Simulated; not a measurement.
**Run report: CH$_{5}$Al, molecular dynamics (part 1 of 3)**

The run: molecular dynamics of CH$_{5}$Al. Method and program: RKS CAM-B3LYP/def2-SVP.

It belongs to a series of runs on one base structure; here: dynamics from the highest image of the converged band. Figures and captions count atoms from 1; the log counts them from 0 in places.

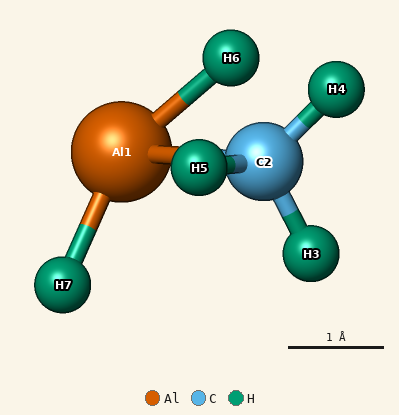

The starting structure (ball-and-stick view, seen at a tilt; atoms are numbered from 1 in the order of the input). Sticks mark near contacts. Bond lengths as drawn: Al–C 2.25 Å, Al–H 1.58 Å and C–H 1.10 Å.

## Input
```yaml
crystal:
  periodic: [false, false, false]
  atoms:
    - { symbol: Al, position_ang: [0.412251, -0.041037, -0.498171] }
    - { symbol: C, position_ang: [1.170968, -0.029951, 1.616908] }
    - { symbol: H, position_ang: [0.424029, -0.634763, 2.157032] }
    - { symbol: H, position_ang: [2.175296, -0.341604, 1.933022] }
    - { symbol: H, position_ang: [1.045864, 1.038671, 1.863325] }
    - { symbol: H, position_ang: [1.802839, -0.468573, 0.105393] }
    - { symbol: H, position_ang: [-1.011446, 0.477256, -0.061512] }
basis:
  gaussian: { orbitals: def2-SVP }
hamiltonian:
  xc: cam_b3lyp
md:
  timestep: 0.5
  n_steps: 200
  ensemble: nve
  temperature: 300.0
  initial_velocities: maxwell_boltzmann
  seed: 2553
```

Machine: 1 thread of INTEL XEON PLATINUM @ 2.30GHz (Emerald Rapids), 24 GiB of memory available, shared host.

Run as:
```bash
dft run input.yaml --threads 1 --pin off --max-ram 2048MiB --backend cpu --events-out ev --progress --plain --runs-dir out
```

## Output
```
Engine: dft, x86_64-unknown-linux-gnu
Functional definition: CAM-B3LYP
  parameter alpha = 0.19
  parameter beta = 0.46
  parameter omega = 0.33/bohr
  parameter ac = 0.81
  exchange = (1 - alpha - beta)*b88_x + beta*b88_x_sr(omega) + alpha*exact_x + beta*exact_x_lr(omega)
  correlation = (1 - ac)*vwn5_c + ac*lyp_c
611 factors; integrals over basis functions are off by at most 5.4e-4 eV
233 factors; integrals over basis functions are off by at most 1.7e-6 eV
mean field evaluation 1: about -7702.1719 eV, gradient 4.5e1 eV
mean field evaluation 2: about -7696.3652 eV, gradient 5.9e1 eV
mean field evaluation 4: about -7708.1151 eV, gradient 1.1e0 eV
mean field evaluation 8: about -7708.1181 eV, gradient 1.7e-2 eV
mean field -7708.11812677 eV, -283.2681164089 hartree, gradient 5.0e-5 eV, S^2 0.000000; 0 other end points of the search recorded, 0 dependent functions left out
the calculation of the forces begins
reference -7708.11823055 eV, -283.2681202227 hartree; 12, 12 occupied and 45, 45 virtual orbitals, 611 factors
md step     0: t =     0.00 fs  T =   300.0 K  F+E_penalty+E_count = -7708.11812677 eV  E_kin = 0.193890 eV  conserved = -7707.92423678 eV  (24 SCF iters)
these checks for a lower state are left out or cut short: starts, cluster_reference, orbital_swaps, neighbouring_geometries, increment
611 factors; integrals over basis functions are off by at most 5.4e-4 eV
233 factors; integrals over basis functions are off by at most 1.7e-6 eV
mean field evaluation 16: about -7708.1190 eV, gradient 2.9e-3 eV
mean field -7708.11673598 eV, -283.2680652981 hartree, gradient 1.7e-5 eV, S^2 0.000000; 0 other end points of the search recorded, 0 dependent functions left out
the calculation of the forces begins
reference -7708.11683987 eV, -283.2680691160 hartree; 12, 12 occupied and 45, 45 virtual orbitals, 611 factors
md step     1: t =     0.50 fs  T =   297.9 K  F+E_penalty+E_count = -7708.11673598 eV  E_kin = 0.192534 eV  conserved = -7707.92420179 eV  (25 SCF iters)
[... from here on the SCF iterations and repeated set-up lines of each step are left out, up to the last step ...]
md step     2: t =     1.00 fs  T =   292.5 K  F+E_penalty+E_count = -7708.11314986 eV  E_kin = 0.189026 eV  conserved = -7707.92412365 eV  (25 SCF iters)
md step     3: t =     1.50 fs  T =   285.5 K  F+E_penalty+E_count = -7708.10855520 eV  E_kin = 0.184530 eV  conserved = -7707.92402547 eV  (25 SCF iters)
md step     4: t =     2.00 fs  T =   279.3 K  F+E_penalty+E_count = -7708.10446062 eV  E_kin = 0.180524 eV  conserved = -7707.92393620 eV  (25 SCF iters)
md step     5: t =     2.50 fs  T =   276.0 K  F+E_penalty+E_count = -7708.10225587 eV  E_kin = 0.178377 eV  conserved = -7707.92387856 eV  (25 SCF iters)
md step     6: t =     3.00 fs  T =   277.0 K  F+E_penalty+E_count = -7708.10286556 eV  E_kin = 0.179006 eV  conserved = -7707.92385921 eV  (25 SCF iters)
md step     7: t =     3.50 fs  T =   282.8 K  F+E_penalty+E_count = -7708.10664496 eV  E_kin = 0.182778 eV  conserved = -7707.92386681 eV  (26 SCF iters)
md step     8: t =     4.00 fs  T =   293.5 K  F+E_penalty+E_count = -7708.11354745 eV  E_kin = 0.189668 eV  conserved = -7707.92387907 eV  (26 SCF iters)
md step     9: t =     4.50 fs  T =   308.8 K  F+E_penalty+E_count = -7708.12346106 eV  E_kin = 0.199587 eV  conserved = -7707.92387387 eV  (26 SCF iters)
md step    10: t =     5.00 fs  T =   329.1 K  F+E_penalty+E_count = -7708.13654726 eV  E_kin = 0.212709 eV  conserved = -7707.92383828 eV  (26 SCF iters)
md step    11: t =     5.50 fs  T =   355.4 K  F+E_penalty+E_count = -7708.15344487 eV  E_kin = 0.229673 eV  conserved = -7707.92377168 eV  (26 SCF iters)
md step    12: t =     6.00 fs  T =   389.3 K  F+E_penalty+E_count = -7708.17528639 eV  E_kin = 0.251603 eV  conserved = -7707.92368354 eV  (25 SCF iters)
md step    13: t =     6.50 fs  T =   433.2 K  F+E_penalty+E_count = -7708.20355607 eV  E_kin = 0.279967 eV  conserved = -7707.92358896 eV  (25 SCF iters)
md step    14: t =     7.00 fs  T =   489.5 K  F+E_penalty+E_count = -7708.23986073 eV  E_kin = 0.316357 eV  conserved = -7707.92350324 eV  (25 SCF iters)
md step    15: t =     7.50 fs  T =   560.5 K  F+E_penalty+E_count = -7708.28569262 eV  E_kin = 0.362254 eV  conserved = -7707.92343850 eV  (25 SCF iters)
md step    16: t =     8.00 fs  T =   648.1 K  F+E_penalty+E_count = -7708.34224450 eV  E_kin = 0.418843 eV  conserved = -7707.92340126 eV  (25 SCF iters)
md step    17: t =     8.50 fs  T =   753.4 K  F+E_penalty+E_count = -7708.41031530 eV  E_kin = 0.486923 eV  conserved = -7707.92339182 eV  (24 SCF iters)
md step    18: t =     9.00 fs  T =   877.2 K  F+E_penalty+E_count = -7708.49031913 eV  E_kin = 0.566914 eV  conserved = -7707.92340485 eV  (25 SCF iters)
md step    19: t =     9.50 fs  T =  1019.6 K  F+E_penalty+E_count = -7708.58238599 eV  E_kin = 0.658954 eV  conserved = -7707.92343241 eV  (24 SCF iters)
md step    20: t =    10.00 fs  T =  1180.6 K  F+E_penalty+E_count = -7708.68651226 eV  E_kin = 0.763046 eV  conserved = -7707.92346675 eV  (25 SCF iters)
md step    21: t =    10.50 fs  T =  1360.3 K  F+E_penalty+E_count = -7708.80269992 eV  E_kin = 0.879193 eV  conserved = -7707.92350654 eV  (25 SCF iters)
md step    22: t =    11.00 fs  T =  1558.8 K  F+E_penalty+E_count = -7708.93099729 eV  E_kin = 1.007436 eV  conserved = -7707.92356146 eV  (26 SCF iters)
md step    23: t =    11.50 fs  T =  1775.8 K  F+E_penalty+E_count = -7709.07136635 eV  E_kin = 1.147713 eV  conserved = -7707.92365326 eV  (25 SCF iters)
md step    24: t =    12.00 fs  T =  2010.7 K  F+E_penalty+E_count = -7709.22335276 eV  E_kin = 1.299542 eV  conserved = -7707.92381111 eV  (25 SCF iters)
md step    25: t =    12.50 fs  T =  2261.4 K  F+E_penalty+E_count = -7709.38562786 eV  E_kin = 1.461567 eV  conserved = -7707.92406053 eV  (25 SCF iters)
md step    26: t =    13.00 fs  T =  2523.8 K  F+E_penalty+E_count = -7709.55556459 eV  E_kin = 1.631154 eV  conserved = -7707.92441088 eV  (24 SCF iters)
md step    27: t =    13.50 fs  T =  2791.6 K  F+E_penalty+E_count = -7709.72905184 eV  E_kin = 1.804208 eV  conserved = -7707.92484419 eV  (24 SCF iters)
md step    28: t =    14.00 fs  T =  3056.5 K  F+E_penalty+E_count = -7709.90070748 eV  E_kin = 1.975389 eV  conserved = -7707.92531805 eV  (24 SCF iters)
md step    29: t =    14.50 fs  T =  3309.1 K  F+E_penalty+E_count = -7710.06447490 eV  E_kin = 2.138699 eV  conserved = -7707.92577601 eV  (24 SCF iters)
md step    30: t =    15.00 fs  T =  3540.6 K  F+E_penalty+E_count = -7710.21444281 eV  E_kin = 2.288279 eV  conserved = -7707.92616407 eV  (24 SCF iters)
md step    31: t =    15.50 fs  T =  3743.1 K  F+E_penalty+E_count = -7710.34564292 eV  E_kin = 2.419197 eV  conserved = -7707.92644621 eV  (24 SCF iters)
md step    32: t =    16.00 fs  T =  3911.5 K  F+E_penalty+E_count = -7710.45460451 eV  E_kin = 2.527997 eV  conserved = -7707.92660793 eV  (24 SCF iters)
md step    33: t =    16.50 fs  T =  4042.9 K  F+E_penalty+E_count = -7710.53957608 eV  E_kin = 2.612919 eV  conserved = -7707.92665703 eV  (23 SCF iters)
md step    34: t =    17.00 fs  T =  4137.1 K  F+E_penalty+E_count = -7710.60042048 eV  E_kin = 2.673805 eV  conserved = -7707.92661570 eV  (23 SCF iters)
md step    35: t =    17.50 fs  T =  4195.8 K  F+E_penalty+E_count = -7710.63827912 eV  E_kin = 2.711765 eV  conserved = -7707.92651449 eV  (22 SCF iters)
md step    36: t =    18.00 fs  T =  4222.1 K  F+E_penalty+E_count = -7710.65511402 eV  E_kin = 2.728730 eV  conserved = -7707.92638397 eV  (23 SCF iters)
md step    37: t =    18.50 fs  T =  4219.4 K  F+E_penalty+E_count = -7710.65324607 eV  E_kin = 2.726996 eV  conserved = -7707.92624974 eV  (23 SCF iters)
md step    38: t =    19.00 fs  T =  4191.3 K  F+E_penalty+E_count = -7710.63497309 eV  E_kin = 2.708844 eV  conserved = -7707.92612876 eV  (22 SCF iters)
md step    39: t =    19.50 fs  T =  4141.0 K  F+E_penalty+E_count = -7710.60232791 eV  E_kin = 2.676301 eV  conserved = -7707.92602656 eV  (22 SCF iters)
md step    40: t =    20.00 fs  T =  4071.0 K  F+E_penalty+E_count = -7710.55701036 eV  E_kin = 2.631072 eV  conserved = -7707.92593850 eV  (24 SCF iters)
md step    41: t =    20.50 fs  T =  3983.6 K  F+E_penalty+E_count = -7710.50048226 eV  E_kin = 2.574630 eV  conserved = -7707.92585177 eV  (22 SCF iters)
md step    42: t =    21.00 fs  T =  3881.2 K  F+E_penalty+E_count = -7710.43418081 eV  E_kin = 2.508429 eV  conserved = -7707.92575172 eV  (23 SCF iters)
md step    43: t =    21.50 fs  T =  3766.2 K  F+E_penalty+E_count = -7710.35975179 eV  E_kin = 2.434122 eV  conserved = -7707.92562996 eV  (22 SCF iters)
md step    44: t =    22.00 fs  T =  3641.8 K  F+E_penalty+E_count = -7710.27917676 eV  E_kin = 2.353684 eV  conserved = -7707.92549238 eV  (22 SCF iters)
md step    45: t =    22.50 fs  T =  3511.2 K  F+E_penalty+E_count = -7710.19468081 eV  E_kin = 2.269320 eV  conserved = -7707.92536104 eV  (23 SCF iters)
md step    46: t =    23.00 fs  T =  3377.9 K  F+E_penalty+E_count = -7710.10838871 eV  E_kin = 2.183120 eV  conserved = -7707.92526829 eV  (23 SCF iters)
md step    47: t =    23.50 fs  T =  3244.0 K  F+E_penalty+E_count = -7710.02183120 eV  E_kin = 2.096589 eV  conserved = -7707.92524236 eV  (24 SCF iters)
md step    48: t =    24.00 fs  T =  3110.4 K  F+E_penalty+E_count = -7709.93552620 eV  E_kin = 2.010235 eV  conserved = -7707.92529083 eV  (24 SCF iters)
md step    49: t =    24.50 fs  T =  2976.1 K  F+E_penalty+E_count = -7709.84887367 eV  E_kin = 1.923480 eV  conserved = -7707.92539385 eV  (25 SCF iters)
md step    50: t =    25.00 fs  T =  2839.2 K  F+E_penalty+E_count = -7709.76046494 eV  E_kin = 1.834954 eV  conserved = -7707.92551051 eV  (25 SCF iters)
md step    51: t =    25.50 fs  T =  2697.1 K  F+E_penalty+E_count = -7709.66870198 eV  E_kin = 1.743105 eV  conserved = -7707.92559711 eV  (25 SCF iters)
md step    52: t =    26.00 fs  T =  2548.1 K  F+E_penalty+E_count = -7709.57247428 eV  E_kin = 1.646853 eV  conserved = -7707.92562124 eV  (25 SCF iters)
md step    53: t =    26.50 fs  T =  2392.2 K  F+E_penalty+E_count = -7709.47166369 eV  E_kin = 1.546094 eV  conserved = -7707.92556999 eV  (24 SCF iters)
md step    54: t =    27.00 fs  T =  2231.0 K  F+E_penalty+E_count = -7709.36735847 eV  E_kin = 1.441912 eV  conserved = -7707.92544630 eV  (25 SCF iters)
md step    55: t =    27.50 fs  T =  2068.0 K  F+E_penalty+E_count = -7709.26181004 eV  E_kin = 1.336547 eV  conserved = -7707.92526329 eV  (26 SCF iters)
md step    56: t =    28.00 fs  T =  1908.1 K  F+E_penalty+E_count = -7709.15822751 eV  E_kin = 1.233189 eV  conserved = -7707.92503814 eV  (26 SCF iters)
md step    57: t =    28.50 fs  T =  1757.3 K  F+E_penalty+E_count = -7709.06050401 eV  E_kin = 1.135715 eV  conserved = -7707.92478917 eV  (25 SCF iters)
md step    58: t =    29.00 fs  T =  1622.2 K  F+E_penalty+E_count = -7708.97293414 eV  E_kin = 1.048401 eV  conserved = -7707.92453336 eV  (26 SCF iters)
md step    59: t =    29.50 fs  T =  1509.6 K  F+E_penalty+E_count = -7708.89996434 eV  E_kin = 0.975681 eV  conserved = -7707.92428305 eV  (26 SCF iters)
md step    60: t =    30.00 fs  T =  1426.5 K  F+E_penalty+E_count = -7708.84601793 eV  E_kin = 0.921972 eV  conserved = -7707.92404558 eV  (25 SCF iters)
md step    61: t =    30.50 fs  T =  1379.5 K  F+E_penalty+E_count = -7708.81539471 eV  E_kin = 0.891570 eV  conserved = -7707.92382450 eV  (25 SCF iters)
md step    62: t =    31.00 fs  T =  1374.9 K  F+E_penalty+E_count = -7708.81219463 eV  E_kin = 0.888566 eV  conserved = -7707.92362845 eV  (25 SCF iters)
md step    63: t =    31.50 fs  T =  1418.4 K  F+E_penalty+E_count = -7708.84016240 eV  E_kin = 0.916685 eV  conserved = -7707.92347724 eV  (25 SCF iters)
md step    64: t =    32.00 fs  T =  1514.7 K  F+E_penalty+E_count = -7708.90237896 eV  E_kin = 0.978982 eV  conserved = -7707.92339702 eV  (25 SCF iters)
md step    65: t =    32.50 fs  T =  1667.1 K  F+E_penalty+E_count = -7709.00083951 eV  E_kin = 1.077425 eV  conserved = -7707.92341443 eV  (25 SCF iters)
md step    66: t =    33.00 fs  T =  1876.0 K  F+E_penalty+E_count = -7709.13600780 eV  E_kin = 1.212457 eV  conserved = -7707.92355088 eV  (25 SCF iters)
md step    67: t =    33.50 fs  T =  2139.2 K  F+E_penalty+E_count = -7709.30639011 eV  E_kin = 1.382557 eV  conserved = -7707.92383333 eV  (24 SCF iters)
md step    68: t =    34.00 fs  T =  2450.4 K  F+E_penalty+E_count = -7709.50801332 eV  E_kin = 1.583710 eV  conserved = -7707.92430363 eV  (24 SCF iters)
md step    69: t =    34.50 fs  T =  2798.5 K  F+E_penalty+E_count = -7709.73368315 eV  E_kin = 1.808666 eV  conserved = -7707.92501686 eV  (24 SCF iters)
md step    70: t =    35.00 fs  T =  3166.0 K  F+E_penalty+E_count = -7709.97215960 eV  E_kin = 2.046160 eV  conserved = -7707.92599996 eV  (24 SCF iters)
md step    71: t =    35.50 fs  T =  3528.9 K  F+E_penalty+E_count = -7710.20792656 eV  E_kin = 2.280746 eV  conserved = -7707.92718101 eV  (24 SCF iters)
md step    72: t =    36.00 fs  T =  3859.1 K  F+E_penalty+E_count = -7710.42250927 eV  E_kin = 2.494158 eV  conserved = -7707.92835150 eV  (24 SCF iters)
md step    73: t =    36.50 fs  T =  4128.8 K  F+E_penalty+E_count = -7710.59766610 eV  E_kin = 2.668426 eV  conserved = -7707.92924011 eV  (24 SCF iters)
md step    74: t =    37.00 fs  T =  4316.4 K  F+E_penalty+E_count = -7710.71935270 eV  E_kin = 2.789704 eV  conserved = -7707.92964839 eV  (22 SCF iters)
md step    75: t =    37.50 fs  T =  4411.4 K  F+E_penalty+E_count = -7710.78059584 eV  E_kin = 2.851059 eV  conserved = -7707.92953637 eV  (22 SCF iters)
md step    76: t =    38.00 fs  T =  4414.5 K  F+E_penalty+E_count = -7710.78210808 eV  E_kin = 2.853101 eV  conserved = -7707.92900717 eV  (22 SCF iters)
md step    77: t =    38.50 fs  T =  4336.4 K  F+E_penalty+E_count = -7710.73083911 eV  E_kin = 2.802604 eV  conserved = -7707.92823505 eV  (22 SCF iters)
md step    78: t =    39.00 fs  T =  4193.2 K  F+E_penalty+E_count = -7710.63748311 eV  E_kin = 2.710095 eV  conserved = -7707.92738773 eV  (22 SCF iters)
md step    79: t =    39.50 fs  T =  4003.4 K  F+E_penalty+E_count = -7710.51399518 eV  E_kin = 2.587403 eV  conserved = -7707.92659261 eV  (22 SCF iters)
md step    80: t =    40.00 fs  T =  3784.3 K  F+E_penalty+E_count = -7710.37170462 eV  E_kin = 2.445785 eV  conserved = -7707.92591956 eV  (23 SCF iters)
md step    81: t =    40.50 fs  T =  3550.7 K  F+E_penalty+E_count = -7710.22023827 eV  E_kin = 2.294847 eV  conserved = -7707.92539144 eV  (22 SCF iters)
md step    82: t =    41.00 fs  T =  3314.5 K  F+E_penalty+E_count = -7710.06714952 eV  E_kin = 2.142151 eV  conserved = -7707.92499808 eV  (24 SCF iters)
md step    83: t =    41.50 fs  T =  3084.2 K  F+E_penalty+E_count = -7709.91804500 eV  E_kin = 1.993334 eV  conserved = -7707.92471088 eV  (23 SCF iters)
md step    84: t =    42.00 fs  T =  2866.3 K  F+E_penalty+E_count = -7709.77699952 eV  E_kin = 1.852505 eV  conserved = -7707.92449428 eV  (23 SCF iters)
md step    85: t =    42.50 fs  T =  2665.6 K  F+E_penalty+E_count = -7709.64708238 eV  E_kin = 1.722767 eV  conserved = -7707.92431576 eV  (23 SCF iters)
md step    86: t =    43.00 fs  T =  2486.0 K  F+E_penalty+E_count = -7709.53084016 eV  E_kin = 1.606686 eV  conserved = -7707.92415400 eV  (23 SCF iters)
md step    87: t =    43.50 fs  T =  2331.1 K  F+E_penalty+E_count = -7709.43060696 eV  E_kin = 1.506602 eV  conserved = -7707.92400464 eV  (23 SCF iters)
md step    88: t =    44.00 fs  T =  2204.4 K  F+E_penalty+E_count = -7709.34856027 eV  E_kin = 1.424681 eV  conserved = -7707.92387928 eV  (23 SCF iters)
md step    89: t =    44.50 fs  T =  2108.5 K  F+E_penalty+E_count = -7709.28653349 eV  E_kin = 1.362734 eV  conserved = -7707.92379909 eV  (23 SCF iters)
```

The CAM-B3LYP/def2-SVP dynamics run behind this (7 atoms in its input) took 2.7 min of wall time on one thread of Intel Xeon Platinum 8581C (Emerald Rapids). The machine was shared, so the time is rough. The program was a development build.
